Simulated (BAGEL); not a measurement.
**CH2BCl2F (SMILES FB(Cl)CCl) at HF/6-31G(d) (density fitting with qzvpp-jkfit, spherical functions)**

Aim: the vertical ionisation energy of CH2BCl2F at HF/6-31G* (density fitting with qzvpp-jkfit, spherical functions), from 2 runs. 

The calculation is run with BAGEL 1.2.2.

**1. The system as given**

The species is CH2BCl2F (7 atoms), meant as a singlet with charge 0. As SMILES, `FB(Cl)CCl`. The shape is that of a PBE0-D4/def2-TZVP optimisation. This is one conformer, not always the lowest.

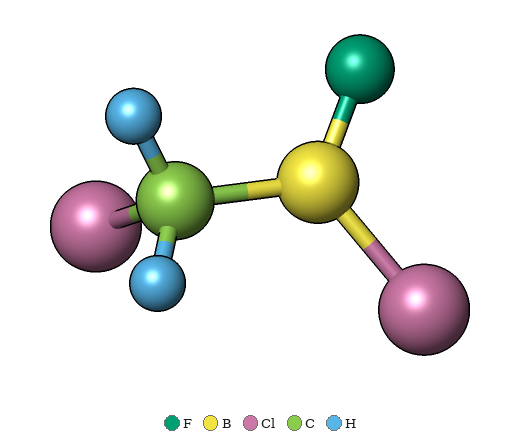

Viewed from a chosen angle; fluorine teal, boron yellow, chlorine pink, carbon green, hydrogen blue.

**2. The energy at HF/6-31G(d) (density fitting with qzvpp-jkfit, spherical functions)**

Contents of input.json:

```json
{ "bagel" : [

{
  "title" : "molecule",
  "basis" : "6-31gs.json",
  "df_basis" : "qzvpp-jkfit",
  "angstrom" : true,
  "geometry" : [
    { "atom" : "F", "xyz" : [       1.449400,      -0.768200,       1.018700 ] },
    { "atom" : "B", "xyz" : [       0.354900,      -0.746900,       0.290100 ] },
    { "atom" : "Cl", "xyz" : [      -0.248500,      -2.263700,      -0.333500 ] },
    { "atom" : "C", "xyz" : [      -0.356700,       0.616100,      -0.021200 ] },
    { "atom" : "Cl", "xyz" : [       0.484700,       1.203800,      -1.493400 ] },
    { "atom" : "H", "xyz" : [      -0.209600,       1.364300,       0.756900 ] },
    { "atom" : "H", "xyz" : [      -1.413000,       0.526600,      -0.263300 ] }
  ]
},

{
  "title" : "hf"
},

{
  "title" : "print",
  "file" : "orbitals.molden",
  "orbitals" : true
}

]}
```

The basis set 6-31G* is read from a file made from the Basis Set Exchange's data (not shown).

Launch:

```sh
$ BAGEL_NUM_THREADS=1 BAGEL input.json > input.out
```

Log:

```text
* using 1 threads per process

  ===============================================================
  ===============================================================

  *** Geometry ***

  { "atom" : "F", "xyz" : [      2.738969,     -1.451688,      1.925064 ] },
  { "atom" : "B", "xyz" : [      0.670664,     -1.411436,      0.548210 ] },
  { "atom" : "Cl", "xyz" : [     -0.469597,     -4.277773,     -0.630224 ] },
  { "atom" : "C", "xyz" : [     -0.674065,      1.164260,     -0.040062 ] },
  { "atom" : "Cl", "xyz" : [      0.915950,      2.274852,     -2.822117 ] },
  { "atom" : "H", "xyz" : [     -0.396087,      2.578153,      1.430334 ] },
  { "atom" : "H", "xyz" : [     -2.670183,      0.995130,     -0.497565 ] },

  Number of auxiliary basis functions:      519

  Since a DF basis is specified, we compute 2- and 3-index integrals:
    o Being stored without compression. Storage requirement is 0.028 GB

  Number of basis functions:       82
  Number of electrons      :       56

    * METHOD: MOLECULE                             0.34

  *** RHF ***

  === Nuclear Repulsion ===
   251.6994981138

      * DIIS with orbital gradients will be used.

  === RHF iteration (6-31gs.json) ===
      0      -1082.09596851          0.01486730           0.08
      1      -1082.18753799          0.00906148           0.08
      2      -1082.22155537          0.00129902           0.07
      3      -1082.22282653          0.00019454           0.07
      4      -1082.22286700          0.00006169           0.07
      5      -1082.22287110          0.00001727           0.07
      6      -1082.22287148          0.00000530           0.07
      7      -1082.22287152          0.00000170           0.07
      8      -1082.22287152          0.00000059           0.07
      9      -1082.22287152          0.00000025           0.07
     10      -1082.22287152          0.00000007           0.07
     11      -1082.22287152          0.00000003           0.07
     12      -1082.22287152          0.00000001           0.07
     13      -1082.22287152          0.00000000           0.07
    * SCF iteration converged.

    * Permanent dipole moment:
           (    0.581868,    -0.286347,    -0.559723) a.u.

    * METHOD: HF                                   1.21

    * METHOD: PRINT                                0.02

  ===============================================================
```

Run time: 1.8 s. Hardware: 1 thread of INTEL XEON PLATINUM 8581C at 2.10GHz (Emerald Rapids), shared host; peak memory 0.13 GiB.

**3. The doublet cation at the same level**

Contents of job.json:

```json
{ "bagel": [

{
  "title": "molecule",
  "basis": "6-31gs.json",
  "df_basis": "qzvpp-jkfit",
  "angstrom": true,
  "geometry": [
    { "atom": "F", "xyz": [    1.449400,   -0.768200,    1.018700 ] },
    { "atom": "B", "xyz": [    0.354900,   -0.746900,    0.290100 ] },
    { "atom": "Cl", "xyz": [   -0.248500,   -2.263700,   -0.333500 ] },
    { "atom": "C", "xyz": [   -0.356700,    0.616100,   -0.021200 ] },
    { "atom": "Cl", "xyz": [    0.484700,    1.203800,   -1.493400 ] },
    { "atom": "H", "xyz": [   -0.209600,    1.364300,    0.756900 ] },
    { "atom": "H", "xyz": [   -1.413000,    0.526600,   -0.263300 ] }
  ]
},
{ "title": "uhf", "charge": 1, "nopen": 1 },
{ "title": "print", "file": "orbitals.molden", "orbitals": true }

]}
```

The basis set 6-31G* is read from a file made from the Basis Set Exchange's data (not shown).

Launch:

```sh
$ BAGEL_NUM_THREADS=1 BAGEL job.json > job.out
```

Log:

```text
* using 1 threads per process

  ===============================================================
  ===============================================================

  *** Geometry ***

  { "atom" : "F", "xyz" : [      2.738969,     -1.451688,      1.925064 ] },
  { "atom" : "B", "xyz" : [      0.670664,     -1.411436,      0.548210 ] },
  { "atom" : "Cl", "xyz" : [     -0.469597,     -4.277773,     -0.630224 ] },
  { "atom" : "C", "xyz" : [     -0.674065,      1.164260,     -0.040062 ] },
  { "atom" : "Cl", "xyz" : [      0.915950,      2.274852,     -2.822117 ] },
  { "atom" : "H", "xyz" : [     -0.396087,      2.578153,      1.430334 ] },
  { "atom" : "H", "xyz" : [     -2.670183,      0.995130,     -0.497565 ] },

  Number of auxiliary basis functions:      519

  Since a DF basis is specified, we compute 2- and 3-index integrals:
    o Being stored without compression. Storage requirement is 0.028 GB

  Number of basis functions:       82
  Number of electrons      :       56

    * METHOD: MOLECULE                             0.29

  *** Open-shell HF ***

  === Nuclear Repulsion ===
   251.6994981138

      * DIIS with orbital gradients will be used.

  === UHF iteration (6-31gs.json) ===
      0      -1081.64780707          0.03362173           0.15
      1      -1081.75722140          0.02303435           0.14
      2      -1081.79403746          0.01485266           0.14
      3      -1081.82055826          0.00201353           0.14
      4      -1081.82526513          0.00148509           0.14
      5      -1081.82928011          0.00110957           0.13
      6      -1081.83190784          0.00061002           0.14
      7      -1081.83203505          0.00026469           0.14
      8      -1081.83214809          0.00016275           0.14
      9      -1081.83220634          0.00012365           0.13
     10      -1081.83224594          0.00005669           0.14
     11      -1081.83225569          0.00002663           0.14
     12      -1081.83225735          0.00001849           0.14
     13      -1081.83225820          0.00001585           0.14
     14      -1081.83225901          0.00001515           0.14
     15      -1081.83225980          0.00001487           0.14
     16      -1081.83226081          0.00001462           0.14
     17      -1081.83226411          0.00001388           0.14
     18      -1081.83227038          0.00001242           0.14
     19      -1081.83227848          0.00001056           0.14
     20      -1081.83228269          0.00000878           0.14
     21      -1081.83228694          0.00000620           0.14
     22      -1081.83228839          0.00000349           0.14
     23      -1081.83228879          0.00000182           0.14
     24      -1081.83228883          0.00000117           0.14
     25      -1081.83228886          0.00000075           0.13
     26      -1081.83228887          0.00000060           0.14
     27      -1081.83228887          0.00000053           0.14
     28      -1081.83228888          0.00000048           0.14
     29      -1081.83228888          0.00000045           0.14
     30      -1081.83228888          0.00000040           0.14
     31      -1081.83228889          0.00000038           0.14
     32      -1081.83228889          0.00000036           0.14
     33      -1081.83228889          0.00000030           0.14
     34      -1081.83228890          0.00000021           0.14
     35      -1081.83228890          0.00000015           0.14
     36      -1081.83228890          0.00000011           0.14
     37      -1081.83228890          0.00000009           0.14
     38      -1081.83228890          0.00000006           0.14
     39      -1081.83228890          0.00000004           0.14
     40      -1081.83228890          0.00000003           0.14
     41      -1081.83228890          0.00000003           0.14
     42      -1081.83228890          0.00000003           0.14
     43      -1081.83228890          0.00000003           0.14
     44      -1081.83228890          0.00000003           0.15
     45      -1081.83228890          0.00000002           0.14
     46      -1081.83228890          0.00000002           0.14
     47      -1081.83228890          0.00000002           0.14
     48      -1081.83228890          0.00000002           0.14
     49      -1081.83228890          0.00000001           0.14
     50      -1081.83228890          0.00000001           0.14
    * SCF iteration converged.

    * S^2 (UHF) is 0.7592

    * Permanent dipole moment:
           (    0.649009,    -2.450820,     0.671449) a.u.

    * METHOD: UHF                                  7.30

    * METHOD: PRINT                                0.01

  ===============================================================
```

It took 7.8 s on 1 thread of INTEL XEON PLATINUM 8581C at 2.10GHz (Emerald Rapids), shared host; peak memory 0.13 GiB.

**4. Summary of results**

At HF/6-31G* (density fitting with qzvpp-jkfit, spherical functions):

| quantity | value |
| --- | --- |
| singlet CH2BCl2F: total energy | -1082.22287 Eh |
| singlet CH2BCl2F: dipole moment | 2.18 D |
| singlet CH2BCl2F: HOMO energy | -12.03 eV |
| singlet CH2BCl2F: LUMO energy | 2.84 eV |
| singlet CH2BCl2F: HOMO–LUMO gap | 14.87 eV |
| doublet cation: total energy | -1081.83229 Eh |
| doublet cation: ⟨S²⟩ | 0.759 |
| vertical ionisation energy (to the doublet cation) | 10.628 eV |

The vertical ionisation energy comes to 10.63 eV (245 kcal/mol). The negative HOMO energy of the first species, 12.03 eV, lies 1.40 eV above that difference.
